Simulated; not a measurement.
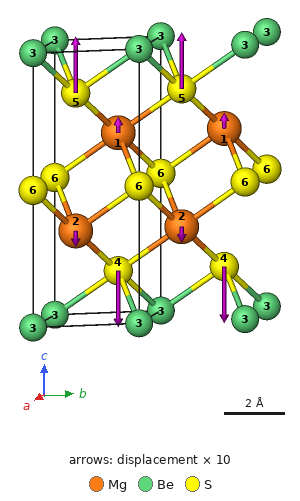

This is a relaxation of a crystal of Mg$_{2}$BeS$_{3}$ (a generated structure, set up in P-3m1) (coarse preliminary run). The starting structure is drawn; purple arrows show the displacements (the part carried along by the change of the cell is left out), magnified 10 times.

The picture is a ball-and-stick view of the cell of the calculation, repeated 1 × 2 × 1 with one cell outlined, seen slightly off an axis.

Level of theory: DFT PBE, scalar-relativistic, plane waves, PAW.

Input
```yaml
crystal:
  lattice:
    - [3.77105932, 0.0, 0.0]
    - [-1.88552966, 3.26583317, 0.0]
    - [0.0, 0.0, 9.30268925]
  atoms:
    - { symbol: Mg, position: [0.33333333, 0.66666667, 0.66866666] }
    - { symbol: Mg, position: [0.66666667, 0.33333333, 0.33133334] }
    - { symbol: Be, position: [0.0, 0.0, 0.0] }
    - { symbol: S, position: [0.33333333, 0.66666667, 0.16575718] }
    - { symbol: S, position: [0.66666667, 0.33333333, 0.83424282] }
    - { symbol: S, position: [0.0, 0.0, 0.5] }
basis:
  ecutwfc: 420
kpoints:
  mp_grid: { grid: [6, 6, 2] }
hamiltonian:
  xc: pbe
scf:
  occupations: { method: gaussian, width: 0.1 }
  lower_state_search: "off"
output:
  forces: true
  stress: true
  eigenvalues: true
relax:
  adjacent_minimum: "off"
  f_tol: 0.04
  max_steps: 70
  cell: { stress_tol: 0.4 }
```

Command:
```bash
dft run input.yaml --threads 1 --pin off --max-ram 2560MiB --backend cpu --events-out ev --progress --plain --runs-dir out
```

What happened in the run?

Answer. The energy falls by 154 meV per atom in 3 accepted moves (5 points after the start). The largest force component goes from 1.2 to 0.011 eV/Å. The pressure goes from −9.54 to −0.10 GPa. The line search rejected the trial step at point 2 of the run, counted from 0. The SCF was repeated once at an unchanged geometry on a basis and grid sized afresh for the cell, which shifted the energy by 0.1 meV per atom at most. The largest moves relative to the cell, 0.19 Å, are those of S4 and S5. S4 goes along −c. Largest moves by element: S 0.19 Å, Mg 0.05 Å. Be stays in place. The volume changes by −16.2 %, with a = b 3.771 → 3.547 Å (−5.9 %), c 9.303 → 8.815 Å (−5.2 %). Among the contacts that change: Be3–S4 2.668 → 2.409 Å, Mg1–S6 2.684 → 2.563 Å, Mg1–S5 2.667 → 2.597 Å. Among the angles between lasting bonds that change: Mg1–S5–Mg1 90.0° → 86.2°, S5–Mg1–S5 90.0° → 86.2°, S5–Mg1–S6 90.4° → 93.1°. The space group stays P-3m1 (No. 164).

Timing: the PBE cell relaxation behind this (6 atoms in its input) needed 15 s of wall time on one thread of Arm Neoverse V1, with a peak memory of 0.36 GiB. The host was shared, and the program was a development build.
